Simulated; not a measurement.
Single-point calculation, with input and output: Si2S

The run: single-point calculation of Si2S (slab, 3 atoms in the cell). Method and program: DFT PBE+D3(BJ), scalar-relativistic, plane waves, PAW, PAW set soft_1, spin-polarised.

Figures and captions count atoms from 1; the log counts them from 0 in places.

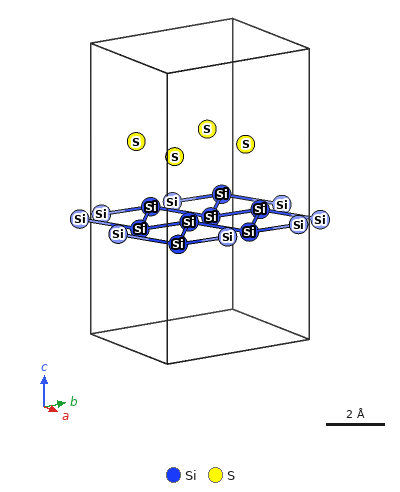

Figure 1. The structure (ball-and-stick view of the 2 × 2 repeat of the cell, with the vacuum cut short, seen slightly off an axis; neighbours outside the cell are drawn fainter). An atom can appear more than once, as a periodic image.

Input
```yaml
crystal:
  lattice:
    - [3.847525473, 0.0, 0.0]
    - [-1.9237627365, 3.3320548013, 0.0]
    - [0.0, 0.0, 17.4707979128]
  atoms:
    - { symbol: Si, position: [0.3333333333, 0.6666666667, 0.2559011864] }
    - { symbol: Si, position: [0.6666666667, 0.3333333333, 0.2289534811] }
    - { symbol: S, position: [0.7777777778, 0.2222222222, 0.4110171698], spin: 2.0 }
basis:
  ecutwfc: 420
kpoints:
  mp_grid: { grid: [9, 9, 1] }
hamiltonian:
  xc: pbe
  pseudopotentials: { kind: paw, paw: { folder: soft_1 } }
  dispersion: d3bj
scf:
  occupations: { method: gaussian, width: 0.1 }
output:
  forces: true
  eigenvalues: true
  populations: true
  write_density: true
  write_potential: true
  elf: true
  volumetric_format: npy
magnetization:
  spin_polarized: true
efield:
  axis: 3
  dipole_correction: true
  ramp_width: 0.04
```

Run as:
```bash
dft run input.yaml --threads 1 --pin off --max-ram 3072MiB --backend cpu --events-out ev --progress --plain --runs-dir out
```

Output
```
Engine: dft, x86_64-unknown-linux-gnu
Pseudopotentials: kind: paw
Pseudopotential: Si, paw, valence charge 4, recommended cutoff 420 eV (normal), [file]
Pseudopotential: S, paw, valence charge 6, recommended cutoff 420 eV (normal), [file]
Functional definition: PBE
  parameter kappa = 0.804
  parameter beta = 0.06672455060314922
  exchange = pbe_x(kappa = kappa, mu = beta*pi^2/3)
  correlation = pbe_c(beta = beta)
Crystal: 3 atoms, lattice volume = 223.979 Å³
Basis set: ecut = 420 eV, 4379 PW (Γ), exchange–correlation on 54×54×240 points (8 copies of the dense FFT grid, shifted against one another)
Bands: 12, of which v1, the nominal top of the filled ones, is band 7 counted from 1 (6 counted from 0)
Symmetry: 2 space group operations
k-points: 25 of 81 (time reversal used)
Non-local potential: Si, projectors of the file, l = 0: 2, l = 1: 2, l = 2: 1
Non-local potential: S, projectors of the file, l = 0: 2, l = 1: 2, l = 2: 1
PAW form: soft (Blöchl's): semilocal exchange-correlation on the pseudo side does not see the compensation charge
PAW one-centre angular grid: Si, 110 points (default); XC on 64 Gauss nodes
PAW one-centre angular grid: S, 110 points (default); XC on 64 Gauss nodes
Starting moments: Σ|m| = 2 μB on 1 of 3 sites
Initial wavefunctions: pseudopotential atomic-orbital guess
Functional: x = pbe(κ = 0.804, μ = 0.2195149727645171), c = pbe(β = 0.06672455060314922)
SCF iter   1: F=—  HF=-2171.182644 eV  |F-HF|=—  |Δ(HF+E_count)|=         —  Δρ=1.16e-2 (↑1.04e-2 ↓1.16e-2)  dr2=1.19e0  dr2_m=3.97e-2  M=1.675 μB ∫|m|=1.694 μB  β_m=0.30  ethr=3.10e-3  p=0.000 e·Å  D=6.02e-8 V/Å  ΔV_dip=-0.00 eV  dr2_dipole=1.85e-1  V_vac-E_F(+/−)=6.11/6.11 eV  ⟨swp⟩=10.5  Hψ=6202  notcnv=0
efield: sawtooth ramp at fractional position 0.8000 (placed from the atoms, in the widest stretch of the axis that holds none; the zero of the levels goes with the place), width 0.0400; the density the first Hamiltonian is built on has a dipole p = 0.000 e·Å; the dipole correction subtracts the counter field D = 6.02e-8 V/Å, which shifts the + side's vacuum level by -0.00 eV against the − side's; the planar-averaged density in the ramp window peaks in size at 4.3e-8 e/Å³
preconditioner: auto → LDOS  [metal: Δε(μ)=0.028 eV  Ē_g=8.179 eV  σ=0.100 eV  W_gap=0.16  n_scr=8 (ndim 8)  ℏωp=9.3 eV  f_vac=0.563  D(μ)=1.90/eV (n_scr^D=6)]
spin=Collinear: LDOS preconditioning applied to the charge; magnetization (m = ρ↑ − ρ↓) channel mixes plain (no charge-response kernel on spin).
SCF iter   2: F=—  HF=-2171.055718 eV  |F-HF|=—  |Δ(HF+E_count)|=   1.27e-1  Δρ=8.20e-3 (↑6.95e-3 ↓8.20e-3)  dr2=6.53e-1  dr2_m=2.16e-2  M=1.659 μB ∫|m|=1.680 μB  β_m=0.30  ethr=3.10e-3  p=-0.031 e·Å  D=-2.53e-2 V/Å  ΔV_dip=0.44 eV  dr2_dipole=1.40e-1  V_vac-E_F(+/−)=6.13/5.69 eV  ⟨swp⟩=1.4  Hψ=1022  notcnv=0  defer=8  κ⁻¹=1.0e0(r=1)
SCF iter   3: F=—  HF=-2170.950992 eV  |F-HF|=—  |Δ(HF+E_count)|=   1.05e-1  Δρ=2.86e-3 (↑1.89e-3 ↓2.86e-3)  dr2=8.24e-2  dr2_m=8.02e-3  M=1.713 μB ∫|m|=1.734 μB  β_m=0.30  ethr=3.10e-3  p=-0.105 e·Å  D=-8.47e-2 V/Å  ΔV_dip=1.48 eV  dr2_dipole=1.77e-2  V_vac-E_F(+/−)=6.14/4.66 eV  ⟨swp⟩=3.5  Hψ=1376  notcnv=0  defer=10  κ⁻¹=1.2e-2(r=2)
SCF iter   4: F=—  HF=-2170.952351 eV  |F-HF|=—  |Δ(HF+E_count)|=   1.36e-3  Δρ=1.79e-3 (↑1.19e-3 ↓1.79e-3)  dr2=2.56e-2  dr2_m=3.17e-3  M=1.744 μB ∫|m|=1.765 μB  β_m=1.00  ethr=5.89e-4  p=-0.103 e·Å  D=-8.33e-2 V/Å  ΔV_dip=1.46 eV  dr2_dipole=8.17e-3  V_vac-E_F(+/−)=6.19/4.73 eV  ⟨swp⟩=2.7  Hψ=1203  notcnv=0  defer=22  κ⁻¹=1.4e-3(r=3)
SCF iter   5: F=—  HF=-2170.956071 eV  |F-HF|=—  |Δ(HF+E_count)|=   3.72e-3  Δρ=5.80e-4 (↑4.12e-4 ↓5.80e-4)  dr2=1.01e-2  dr2_m=1.37e-4  M=1.759 μB ∫|m|=1.785 μB  β_m=1.00  ethr=1.83e-4  p=-0.114 e·Å  D=-9.25e-2 V/Å  ΔV_dip=1.62 eV  dr2_dipole=3.28e-3  V_vac-E_F(+/−)=6.23/4.61 eV  ⟨swp⟩=2.0  Hψ=837  notcnv=0  defer=22  κ⁻¹=2.1e-4(r=4)
SCF iter   6: F=—  HF=-2170.956317 eV  |F-HF|=—  |Δ(HF+E_count)|=   2.46e-4  Δρ=4.11e-4 (↑4.11e-4 ↓4.04e-4)  dr2=3.17e-3  dr2_m=8.72e-5  M=1.780 μB ∫|m|=1.806 μB  β_m=1.00  ethr=7.23e-5  p=-0.118 e·Å  D=-9.50e-2 V/Å  ΔV_dip=1.66 eV  dr2_dipole=7.37e-4  V_vac-E_F(+/−)=6.23/4.57 eV  ⟨swp⟩=1.0  Hψ=578  notcnv=0  defer=22  κ⁻¹=1.2e-4(r=5)
SCF iter   7: F=—  HF=-2170.956259 eV  |F-HF|=—  |Δ(HF+E_count)|=   5.79e-5  Δρ=2.22e-4 (↑2.14e-4 ↓2.22e-4)  dr2=2.71e-4  dr2_m=7.70e-5  M=1.800 μB ∫|m|=1.827 μB  β_m=1.00  ethr=2.27e-5  p=-0.122 e·Å  D=-9.87e-2 V/Å  ΔV_dip=1.72 eV  dr2_dipole=8.04e-5  V_vac-E_F(+/−)=6.23/4.50 eV  ⟨swp⟩=2.4  Hψ=866  notcnv=0  defer=22  κ⁻¹=1.1e-5(r=6)
SCF iter   8: F=—  HF=-2170.956488 eV  |F-HF|=—  |Δ(HF+E_count)|=   2.29e-4  Δρ=1.39e-4 (↑8.71e-5 ↓1.39e-4)  dr2=4.91e-4  dr2_m=1.55e-5  M=1.808 μB ∫|m|=1.835 μB  β_m=1.00  ethr=1.94e-6  p=-0.122 e·Å  D=-9.82e-2 V/Å  ΔV_dip=1.72 eV  dr2_dipole=1.68e-4  V_vac-E_F(+/−)=6.22/4.50 eV  ⟨swp⟩=2.5  Hψ=925  notcnv=0  defer=22  κ⁻¹=1.1e-5(r=7)
SCF iter   9: F=—  HF=-2170.956516 eV  |F-HF|=—  |Δ(HF+E_count)|=   2.76e-5  Δρ=7.02e-5 (↑6.05e-5 ↓7.02e-5)  dr2=2.56e-4  dr2_m=1.42e-6  M=1.809 μB ∫|m|=1.837 μB  β_m=1.20  ethr=1.94e-6  p=-0.121 e·Å  D=-9.76e-2 V/Å  ΔV_dip=1.71 eV  dr2_dipole=8.55e-5  V_vac-E_F(+/−)=6.21/4.51 eV  ⟨swp⟩=1.0  Hψ=578  notcnv=0  defer=22
Mixer restart at iter 9: flushing history
spin-set hold released at iteration 9 (site moments contracting): the magnetisation degrees of freedom join the quasi-Newton model from the next iteration; the mixer history was flushed
SCF iter  10: F=—  HF=-2170.956517 eV  |F-HF|=—  |Δ(HF+E_count)|=   1.08e-6  Δρ=4.97e-5 (↑4.97e-5 ↓4.72e-5)  dr2=1.56e-4  dr2_m=1.65e-7  M=1.809 μB ∫|m|=1.837 μB  β_m=0.65  ethr=1.83e-6  p=-0.121 e·Å  D=-9.74e-2 V/Å  ΔV_dip=1.70 eV  dr2_dipole=5.27e-5  V_vac-E_F(+/−)=6.21/4.51 eV  ⟨swp⟩=1.0  Hψ=588  notcnv=0  defer=22
density mixer auto → msr1: a metal under ldos (density of states about μ 0.97 of a free-electron gas's, 8 screened modes)
SCF iter  11: F=—  HF=-2170.956502 eV  |F-HF|=—  |Δ(HF+E_count)|=   1.50e-5  Δρ=4.47e-5 (↑3.75e-5 ↓4.47e-5)  dr2=6.97e-7  dr2_m=3.39e-6  M=1.807 μB ∫|m|=1.836 μB  β_m=0.82  ethr=1.11e-6  p=-0.120 e·Å  D=-9.67e-2 V/Å  ΔV_dip=1.69 eV  dr2_dipole=7.59e-8  V_vac-E_F(+/−)=6.20/4.51 eV  ⟨swp⟩=1.5  Hψ=773  notcnv=0  defer=22
SCF iter  12: F=—  HF=-2170.956517 eV  |F-HF|=—  |Δ(HF+E_count)|=   1.48e-5  Δρ=1.82e-5 (↑1.40e-5 ↓1.82e-5)  dr2=1.83e-6  dr2_m=4.93e-7  M=1.806 μB ∫|m|=1.834 μB  β_m=0.91  ethr=4.98e-9  p=-0.120 e·Å  D=-9.67e-2 V/Å  ΔV_dip=1.69 eV  dr2_dipole=6.08e-7  V_vac-E_F(+/−)=6.20/4.51 eV  ⟨swp⟩=3.3  Hψ=1268  notcnv=0  defer=22
SCF iter  13: F=—  HF=-2170.956518 eV  |F-HF|=—  |Δ(HF+E_count)|=   9.26e-7  Δρ=4.82e-6 (↑1.95e-6 ↓4.82e-6)  dr2=9.47e-8  dr2_m=1.19e-8  M=1.805 μB ∫|m|=1.834 μB  β_m=0.88  ethr=7.14e-10  p=-0.120 e·Å  D=-9.68e-2 V/Å  ΔV_dip=1.69 eV  dr2_dipole=1.20e-8  V_vac-E_F(+/−)=6.20/4.51 eV  ⟨swp⟩=14.5  Hψ=5901  notcnv=0
SCF iter  14: F=-2170.956518 eV  HF=-2170.956518 eV  |F-HF|=3.11e-9  |Δ(HF+E_count)|=   2.61e-8  Δρ=1.37e-6 (↑8.05e-7 ↓1.37e-6)  dr2=9.34e-9  dr2_m=1.09e-9  M=1.805 μB ∫|m|=1.834 μB  ethr=6.76e-10  p=-0.120 e·Å  D=-9.68e-2 V/Å  ΔV_dip=1.69 eV  dr2_dipole=2.74e-10  V_vac-E_F(+/−)=6.20/4.51 eV  ⟨swp⟩=11.3  Hψ=4495  notcnv=0
SCF 1 converged in 14 iterations: F = -2170.956518 eV  dr2 = 9.34e-9
  greatest PAW one-centre occupation: 0.887 electrons in one spin orbital (limit 2), on the S atom at site 2 (counted from 0), in its partial waves of l = 0
```

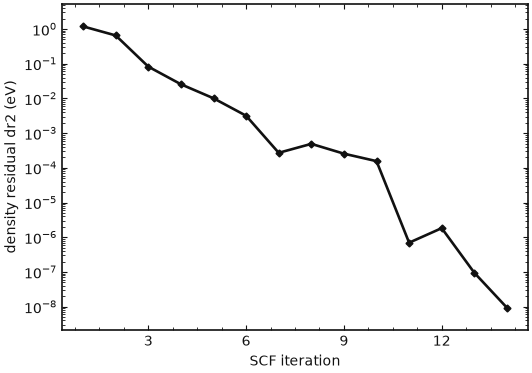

Figure 2. Convergence of the self-consistent field: density residual dr2 against the SCF iteration. The residual comes down, with one marked jump up, by a factor of about 2.5, at step 12.

```
WARN: The input density's exchange-correlation potential varies sharply where the density is thin. Do not read a vacuum level from v_tot or v_xc, or from such a field of the output density. On a cell that repeats whose density bears no net charge and no dipole along the vacuum's axis use v_es (v_loc + v_h of the components); under efield.dipole_correction with no amplitude use v_es + v_field, which holds any external_charges[].barrier, or the levels of the report's work_function block, which leave it out; under a non-zero efield.amplitude the vacuum is tilted and has no level; on a cell that repeats and bears such a dipole with no correction it is tilted too, and efield.dipole_correction with no amplitude gives each side of its ramp a level where efield: is served; in a cell that repeats whose density bears a net charge (total_charge, or a fill off its count) it is curved and has none; of a slab under crystal.periodic whose density bears no net charge use v_es, which has a level on each side, short of where the two are joined; of another it falls or rises all the way out and has none; of a slab beside external_charges read slab_vacuum_level instead, which it has where they leave it neutral. The grid or the basis barely resolves most such structure, and the values can differ between equally converged runs; as a rule a tighter scf.convergence.dr2_threshold does not remove it. Where the density itself ripples (under the LDA too) a higher basis.ecutwfc lessens it. The files hold the spikes' plane waves up to the density's cutoff. Files: v_tot and the like, and their columns of v_z.tsv (output.write_potential); v_xc and the like, and their columns of v_comp_z.tsv (output.write_potential_components); where files of the output density stand in their place, no point of their own thin density is over the threshold below, and this is of outcome.potential() and, of a run that writes arrays (npy), the arrays of these names. Measured: with its Gaussian average of σ = 0.25 Å subtracted twice, the exchange-correlation potential is over 0.1 eV at 9 of the grid points where the equally averaged density (valence and model cores) is under 1e-3 e/Å³, and 0.159 eV at the most among them, at an averaged density of 2.6e-7 e/Å³. See output.write_potential in the manual, Limitations
SCF converged after 14 iterations
Magnetization: 1.8053 μB (7.9027 up, 6.0973 down)
Absolute magnetization: 1.8339 μB (∫|ρ↑−ρ↓|, with the PAW one-centre terms)
Spin contamination: 0.0247 ħ² per cell (⟨S²⟩ above its minimum at these occupations)
Per-site moments (μB) at R_I (Å): [(0.042943928671827176, 0.9366688613012313), (0.03731481132133067, 0.9366688613012313), (1.4160293813936198, 1.347161555482886)]
Free energy (F): -2170.956518 eV
Harris-Foulkes:  -2170.956518 eV  (|F-HF|=3.11e-9)
Internal energy: -2170.948645 eV  (E = F + TS)
E sigma→0 (E₀):  -2170.952581 eV
Entropy (-TS):   -0.007873 eV (-2.624 meV/atom)
Fermi energy:    -2.353582 eV
Dipole field:    D = -0.096862 V/Å  (p = -0.119895 e·Å, saw-weighted, corrected)
Work function:   Φ+ = 6.2045 eV   Φ− = 4.5123 eV
Levels:          The Fermi level and band energies are counted from a zero that moves with the ramp; work functions are not
--- Per-component energies (eV) ---
  E_band       = -100.697516
  E_kinetic    = 178.720557
  E_local      = -2122.580167  (includes V_loc(G=0)·N_el)
  E_nonlocal   = 80.439949
  E_hartree    = 973.220676
  E_xc         = -196.758775
  E_vxc        = -171.249467  (∫ρ·V_xc dr)
  E_paw        = -1631.084144  (= ΣΔE_a)
  E_vpaw       = -12.357253  (= ΣTr[D̂ρ^β])
  E_aug_tail   = 0.000078  (compensation charges beyond the density's cutoff)
  E_efield     = 0.005807  (sawtooth field / dipole correction)
  E_vefield    = -0.114076  (∫n·V_field dr)
  E_ewald      = 547.730487
  E_disp       = -0.643114  (pairwise vdW)
  E_smearing   = -0.007873  (= −TS)
  E_closure    = 0.000000  (closes the sum)
  Σ components = -2170.956518   (vs F -2170.956518, Δ=0.00e0)
--- Forces (eV/Å), atoms counted from 1 ---
  atom   1  Si    -0.00722878     0.00417354     0.79158520
  atom   2  Si     0.03494699    -0.02017666     0.22639799
  atom   3  S     -0.02771865     0.01600337    -1.01800916
  max |Σ_I F_I| component: 2.60e-5 eV/Å
--- Band table (eV; the first three rows and the last of 50) ---
  k-point 0 ↑: bands = ["-14.5868", "-13.4317", "-6.0627", "-3.7728", "-3.7531", "-3.4494", "-2.9041", "-2.8091", "-0.4004", "0.5746", "0.5842", "0.8673"]
  k-point 1 ↑: bands = ["-14.5289", "-13.3039", "-5.9642", "-4.7908", "-3.9703", "-3.3512", "-3.1166", "-2.9429", "-0.0265", "0.8324", "1.0057", "1.1383"]
  k-point 2 ↑: bands = ["-14.3825", "-12.9155", "-6.5425", "-5.5789", "-4.4484", "-3.7888", "-3.1550", "-3.0683", "-0.5280", "0.7262", "2.2568", "2.3960"]
  k-point 24 ↓: bands = ["-12.6418", "-11.3221", "-9.3158", "-4.9961", "-4.0612", "-3.6068", "-1.8965", "-1.8825", "-1.2563", "-0.5948", "3.4153", "4.3733"]
--- Löwdin populations: 3 sites ---
  site symbol       q [e]    m [muB]
     0     Si      3.8320     0.0653
     1     Si      3.9181     0.1115
     2      S      6.1147     1.6228
  spilling = 0.009658 (of n_electrons = 14.000000)
```

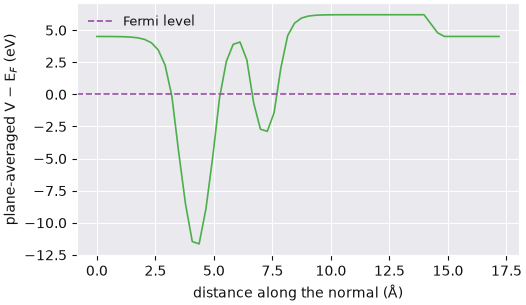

Figure 3. Plane average of the electrostatic potential energy of an electron across the cell, from the Fermi level. The vacuum level lies 6.20 eV above the Fermi level on the upper side and 4.51 eV on the lower.

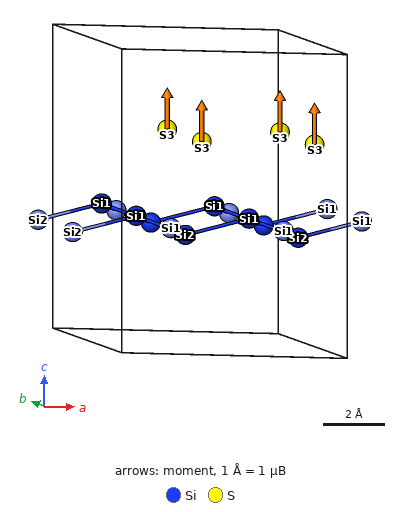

Figure 4. Magnetic moments of the sites as orange arrows (ball-and-stick view of the 2 × 2 repeat of the cell, with the vacuum cut short, seen slightly off an axis; neighbours outside the cell are drawn fainter; atoms are numbered from 1 in the order of the input); small moments hardly show. The run is collinear, so the axis drawn is arbitrary. Site moments: S3 (1.42 μB). They are counted near the atoms and needn't add up to the moment of the cell.

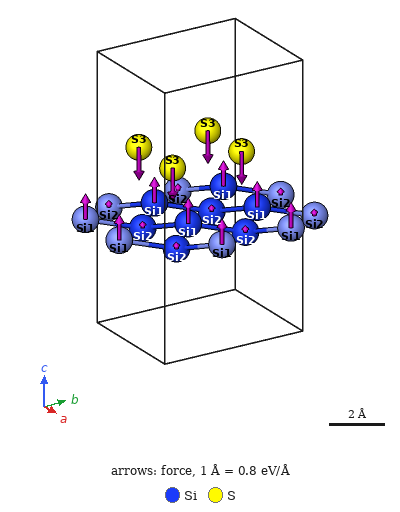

Figure 5. Forces on the atoms as pink arrows (ball-and-stick view of the 2 × 2 repeat of the cell, with the vacuum cut short, seen slightly off an axis; neighbours outside the cell are drawn fainter; atoms are numbered from 1 in the order of the input). The largest act on S3 (1.02 eV/Å); Si1 (0.79 eV/Å). The geometry is not a stationary point of this energy.

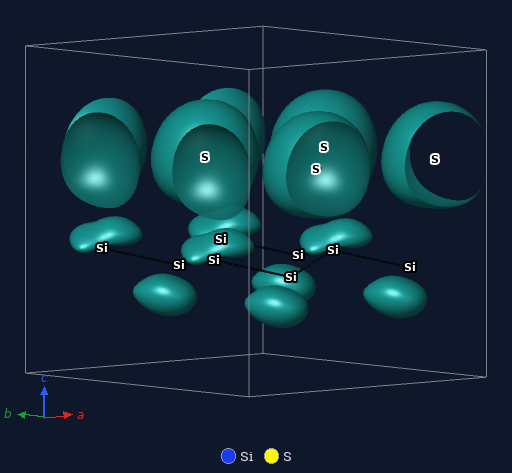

Figure 6. Isosurfaces of the magnetisation density (up minus down) at +0.015 (teal) and −0.015 e/Å³ (pink), seen at an oblique angle. Sticks mark near contacts. The spin density sits on S: +1.4 μB in one cell of 3 atoms: a single local moment. The cell of the calculation (3 atoms) carries 1.8 μB net. The fields are those of the smooth PAW valence density.

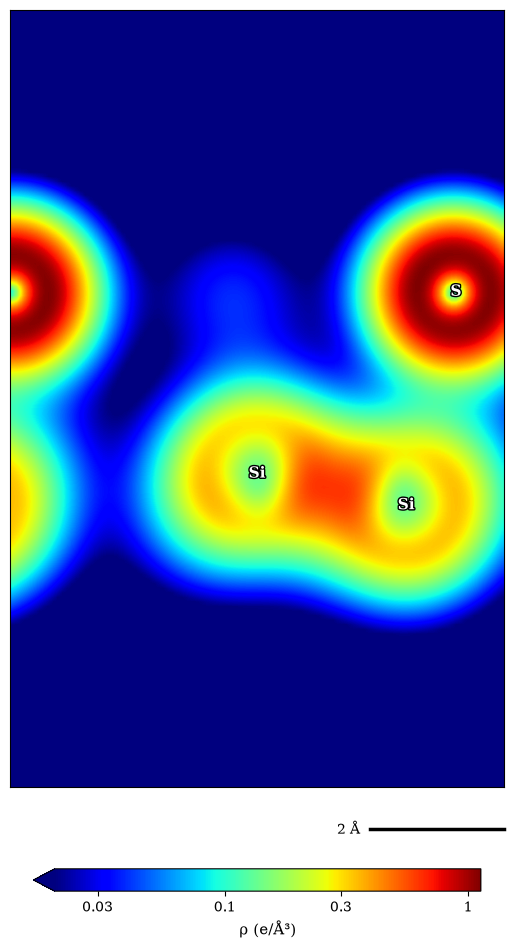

Figure 7. Valence electron density on the (110) plane of the calculation cell, a cut from vacuum to vacuum. Si–Si (2.27 Å): the density is about 0.63 e/Å³ at the midpoint, a local maximum along the line. Si–S (3.27 Å): ρ at the midpoint is about 0.12 e/Å³. The density dies away to nearly zero in the vacuum.

Summary

```tsv
quantity	value
outcome	converged
electrons treated	14
free energy	−2170.9565 eV
work function, top face	6.20 eV
work function, bottom face	4.51 eV
Fermi energy	−2.354 eV
gap on the k-point mesh	none (metallic)
net moment of the cell	1.81 μB
integrated absolute moment	1.83 μB
work function (upper face)	6.20 eV
largest force (length of the vector)	1.019 eV/Å
hardware	1 thread of Intel Xeon @ 2.50GHz (Skylake/Cascade Lake), 192 GiB of memory available, shared host
wall time	33 s
peak memory	0.51 GiB
```

The program warns: the exchange-correlation potential is rough where the density is thin.
